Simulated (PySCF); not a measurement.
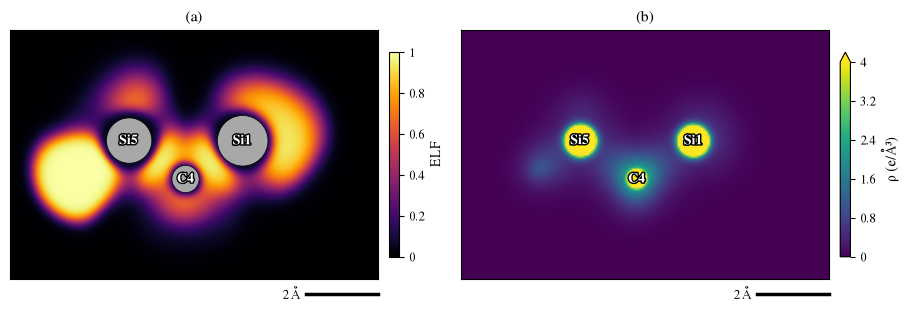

*C2H10Si3 (SMILES [SiH3]C[Si]C[SiH3]). (a) electron localisation function; (b) electron density on the plane of atoms Si1, C4 and Si5. Grey discs cover the atomic cores in the ELF map.*

Geometry: PBE0-D3(BJ)/def2-SVP.

All numbers below come from PySCF 2.14.0, PBE0/pcSseg-1, SCF density, gas phase, non-relativistic.

Input file:

```
{"job": {"kind": "nmr", "xc": "PBE0", "basis": "pcSseg-1"}, "charge": 0, "multiplicity": 1}
Si    -1.525223    -0.537905     0.380756
C     -0.862135     0.281558    -1.205222
Si    -0.689787     2.153484    -1.015243
C      0.094112    -0.587129     1.382363
Si     1.195937    -2.035242     0.873861
H      0.137546    -0.090393    -1.495569
H     -1.561658     0.112052    -2.041249
H     -1.911016     2.739182    -0.376283
H      0.480115     2.477078    -0.141262
H     -0.493305     2.812633    -2.341859
H      0.706435     0.324434     1.256849
H     -0.127991    -0.722123     2.454711
H      1.805992    -1.772744    -0.466307
H      0.402224    -3.300674     0.774012
H      2.292643    -2.248117     1.866341
```

Command:

```sh
OMP_NUM_THREADS=1 python cluster_run.py task.json out
```

Q: Describe what can be read from this map.

A:
- Atoms in the plane: Si and C.
- C–Si (1.89 Å): the density is about 0.88 e/Å³ at the midpoint; the ELF peaks at about 0.95 between the atoms (localised, covalent bonding).
- The ELF also peaks beside Si1, away from the bonds: lone-pair regions.

Time and hardware: the PBE0/pcSseg-1 NMR shielding run behind this (15 atoms in its input) took 24 s of wall time on one thread of Arm Neoverse V1, with a peak memory of 0.91 GiB. The host was shared, so the time is rough.
